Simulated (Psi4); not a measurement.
# CrO₃: single-point calculation

CrO₃ (chromic anhydride), SMILES [O]=[Cr](=[O])=[O], computed with wB97M-V/def2-SVP, RKS (Psi4 1.11).

The geometry comes from this level: PBE0-D4/def2-TZVP.

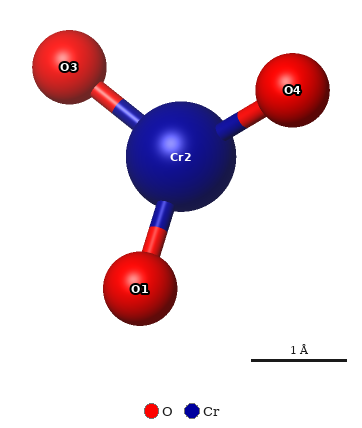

Figure 1. The structure (ball-and-stick view, seen at an oblique angle; atoms are numbered from 1 in the order of the input). Sticks mark near contacts. Bond lengths as drawn: Cr–O 1.56 Å.

### Input (calc.dat)
```
memory 1.6 GB

molecule molecule1 {
  0 1
  O     -1.163680    -0.584640     0.796540
  Cr     0.035750     0.194420     0.166920
  O      1.408990    -0.550380     0.205610
  O     -0.281060     0.940610    -1.169070
  units angstrom
  symmetry c1
  no_reorient
  no_com
}

set puream true
set e_convergence 1e-09
set d_convergence 1e-08
set scf_type pk
set dft_radial_points 99
set dft_spherical_points 590

e_tot, wfn = energy('wb97m-v/def2-SVP', return_wfn=True)
```

Run as:
```bash
psi4 -n 1 calc.dat calc.out
```

### What the program printed
```
Psi4 1.11 release

   => Loading Basis Set <=

    Name: DEF2-SVP
    Role: ORBITAL
    Keyword: BASIS

         ---------------------------------------------------------
                                   SCF
                              RKS Reference
                        1 Threads,   1525 MiB Core
         ---------------------------------------------------------

  ==> Geometry <==

    Molecular point group: c1
    Full point group: C1

    Geometry (in Angstrom), charge = 0, multiplicity = 1:

       Center              X                  Y                   Z               Mass
    ------------   -----------------  -----------------  -----------------  -----------------
         O           -1.163680000000    -0.584640000000     0.796540000000    15.994914619570
         CR           0.035750000000     0.194420000000     0.166920000000    51.940506230000
         O            1.408990000000    -0.550380000000     0.205610000000    15.994914619570
         O           -0.281060000000     0.940610000000    -1.169070000000    15.994914619570

  Running in c1 symmetry.

  Rotational constants: A =      0.28300  B =      0.28300  C =      0.15123 [cm^-1]
  Rotational constants: A =   8484.06950  B =   8483.98703  C =   4533.80465 [MHz]
  Nuclear repulsion =  233.538852944693843

  Charge       = 0
  Multiplicity = 1
  Electrons    = 48
  Nalpha       = 24
  Nbeta        = 24

  ==> Algorithm <==

  SCF Algorithm Type is PK.
  DIIS enabled.
  MOM disabled.
  Fractional occupation disabled.
  Guess Type is SAD.
  Energy threshold   = 1.00e-09
  Density threshold  = 1.00e-08
  Integral threshold = 1.00e-12

  ==> Primary Basis <==

  Basis Set: DEF2-SVP
    Blend: DEF2-SVP
    Number of shells: 29
    Number of basis functions: 73
    Number of Cartesian functions: 81
    Spherical Harmonics?: true
    Max angular momentum: 3

  ==> DFT Potential <==

   => LibXC <=

    Version 7.1.2

   => Composite Functional: WB97M-V <=

    wB97M-V Hyb-GGA Exchange-Correlation Functional

    Deriv               =              1
    GGA                 =           TRUE
    Meta                =           TRUE

    Exchange Hybrid     =           TRUE
    MP2 Hybrid          =          FALSE

   => Exchange-Correlation Functionals <=

    1.0000   wB97M-V exchange-correlation functional

   => Exact (HF) Exchange <=

    0.8500            HF,LR [omega = 0.3000]
    0.1500               HF

   => LibXC Density Thresholds  <==

    XC_HYB_MGGA_XC_WB97M_V:  1.00E-13

   => VV10 Non-Local Parameters <=

    VV10 B              =     6.0000E+00
    VV10 C              =     1.0000E-02

   => Molecular Quadrature <=

    Radial Scheme          =       TREUTLER
    Pruning Scheme         =           NONE
    Nuclear Scheme         =       TREUTLER

    Blocking Scheme        =         OCTREE
    BS radius alpha        =              1
    Pruning alpha          =              1
    Radial Points          =             99
    Spherical Points       =            590
    Total Points           =         226330
    Total Blocks           =           1727
    Max Points             =            256
    Max Functions          =             71
    Weights Tolerance      =       1.00E-15

  ==> Integral Setup <==

  Using in-core PK algorithm.
   Calculation information:
      Number of atoms:                   4
      Number of AO shells:              29
      Number of primitives:             65
      Number of atomic orbitals:        81
      Number of basis functions:        73

      Integral cutoff                 1.00e-12
      Number of threads:                 1

  Performing in-core PK
  Using 10947153 doubles for integral storage.
  We computed 87806 shell quartets total.
  Whereas there are 94830 unique shell quartets.

  Computing range-separated integrals for PK
  We computed 87806 wK shell quartets total.
  Whereas there are 94830 wK unique shell quartets.

  ==> DiskJK: Disk-Based J/K Matrices <==

    J tasked:                  Yes
    K tasked:                  Yes
    wK tasked:                 Yes
    Omega:               3.000E-01
    Memory [MiB]:              216
    Schwarz Cutoff:          1E-12

  Cached 50.0% of DFT collocation blocks in 0.473 [GiB].

  Minimum eigenvalue in the overlap matrix is 1.9428075459E-02.
  Reciprocal condition number of the overlap matrix is 5.7396565623E-03.
    Using symmetric orthogonalization.

  ==> Pre-Iterations <==

  SCF Guess: Superposition of Atomic Densities via on-the-fly atomic UHF (no occupation information).

   -------------------------
    Irrep   Nso     Nmo
   -------------------------
     A         73      73
   -------------------------
    Total      73      73
   -------------------------

  ==> Iterations <==

                        Total Energy        Delta E     RMS |[F,P]|

   @RKS iter SAD: -1268.18772797950282   -1.26819e+03   0.00000e+00
   @RKS iter   1: -1269.49276772859707   -1.30504e+00   8.39828e-03 ADIIS/DIIS
   @RKS iter   2: -1268.76866694017826    7.24101e-01   2.37809e-02 ADIIS/DIIS
   @RKS iter   3: -1269.60907718318526   -8.40410e-01   3.11406e-03 ADIIS/DIIS
   @RKS iter   4: -1269.62729893914934   -1.82218e-02   1.18733e-03 ADIIS/DIIS
   @RKS iter   5: -1269.62976984242573   -2.47090e-03   7.66162e-05 DIIS
   @RKS iter   6: -1269.62984239021489   -7.25478e-05   2.70174e-05 DIIS
   @RKS iter   7: -1269.62985458053208   -1.21903e-05   1.29615e-05 DIIS
   @RKS iter   8: -1269.62985639379008   -1.81326e-06   3.93686e-06 DIIS
   @RKS iter   9: -1269.62985663899599   -2.45206e-07   4.32992e-06 DIIS
   @RKS iter  10: -1269.62985670841204   -6.94160e-08   1.51334e-06 DIIS
   @RKS iter  11: -1269.62985674215770   -3.37457e-08   4.00899e-07 DIIS
   @RKS iter  12: -1269.62985674594165   -3.78395e-09   1.84767e-07 DIIS
   @RKS iter  13: -1269.62985674703373   -1.09208e-09   6.09651e-08 DIIS
   @RKS iter  14: -1269.62985674711240   -7.86713e-11   2.42525e-08 DIIS
   @RKS iter  15: -1269.62985674711967   -7.27596e-12   2.58468e-08 DIIS
   @RKS iter  16: -1269.62985674712240   -2.72848e-12   1.38165e-08 DIIS
   @RKS iter  17: -1269.62985674712422   -1.81899e-12   2.78872e-09 DIIS
  Energy and wave function converged.

  ==> Post-Iterations <==

   Electrons on quadrature grid:
      Ntotal   =   48.0000000256 ; deviation = 2.555e-08

    Orbital Energies [Eh]
    ---------------------

    Doubly Occupied:

       1A   -216.452925     2A    -25.201631     3A    -21.420037
       4A    -21.420037     5A    -21.419509     6A    -19.403964
       7A    -19.403960     8A    -19.403959     9A     -3.217973
      10A     -2.151047    11A     -2.151045    12A     -2.136894
      13A     -1.081910    14A     -1.056753    15A     -1.056751
      16A     -0.586728    17A     -0.586727    18A     -0.549218
      19A     -0.549215    20A     -0.541083    21A     -0.463181
      22A     -0.453820    23A     -0.453819    24A     -0.427616

    Virtual:

      25A     -0.110127    26A     -0.054116    27A     -0.054115
      28A      0.028792    29A      0.046403    30A      0.046406
      31A      0.157847    32A      0.272311    33A      0.287827
      34A      0.287837    35A      0.625044    36A      0.664316
      37A      0.664317    38A      0.755601    39A      0.755604
      40A      1.032559    41A      1.046439    42A      1.046441
      43A      1.095360    44A      1.095362    45A      1.129307
      46A      1.143019    47A      1.192464    48A      1.192475
      49A      1.308286    50A      1.415079    51A      1.415083
      52A      2.300939    53A      2.419085    54A      2.419090
      55A      2.490371    56A      2.515357    57A      2.656063
      58A      2.656064    59A      2.677763    60A      2.695623
      61A      2.695628    62A      2.748070    63A      2.748072
      64A      2.763853    65A      2.989638    66A      2.989639
      67A      3.218304    68A      3.218306    69A      3.238961
      70A      3.384554    71A      3.384562    72A      3.489972
      73A      3.498562

    Final Occupation by Irrep:
              A
    DOCC [    24 ]
    NA   [    24 ]
    NB   [    24 ]

  @RKS Final Energy: -1269.62985674712422

   => Energetics <=

    Nuclear Repulsion Energy =            233.5388529446938435
    One-Electron Energy =               -2207.7208962348922796
    Two-Electron Energy =                 761.1800419030618059
    DFT Exchange-Correlation Energy =     -56.8242306519338101
    Empirical Dispersion Energy =           0.0000000000000000
    VV10 Nonlocal Energy =                  0.1963752919461322
    Total Energy =                      -1269.6298567471242222

Computation Completed

Properties will be evaluated at   0.000000,   0.000000,   0.000000 [a0]

Properties computed using the SCF density matrix

 Multipole Moments:

 ------------------------------------------------------------------------------------
     Multipole            Electronic (a.u.)      Nuclear  (a.u.)        Total (a.u.)
 ------------------------------------------------------------------------------------

 L = 1.  Multiply by 2.5417464519 to convert [e a0] to [Debye]
 Dipole X            :         -0.9289845            1.0809233            0.1519388
 Dipole Y            :         -5.0522554            5.8785600            0.8263046
 Dipole Z            :         -4.3374822            5.0469294            0.7094472
 Magnitude           :                                                    1.0996272

 ------------------------------------------------------------------------------------

	total time  =         37 seconds =       0.62 minutes

    Psi4 run time: 0:00:36.92
```

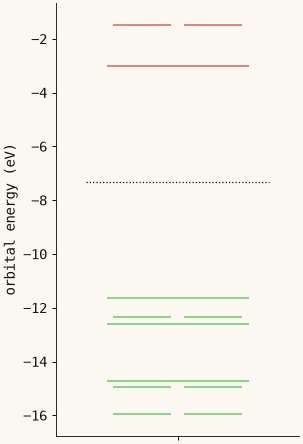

Figure 2. Orbital energies near the frontier; the dotted line parts filled from empty levels, and levels within 0.02 eV of each other stand side by side. Highest filled −11.64 eV, lowest empty −3.00 eV, 8.64 eV apart.

### Key numbers

```csv
quantity,value
outcome,converged
total energy,−1269.629857 hartree
basis functions,73
HOMO,−11.64 eV
LUMO,−3.00 eV
dipole moment,2.79 D
hardware,"1 thread of Intel Xeon (Granite Rapids), 12 GiB of memory available, shared host"
wall time,38 s
peak memory,0.8 GiB
```
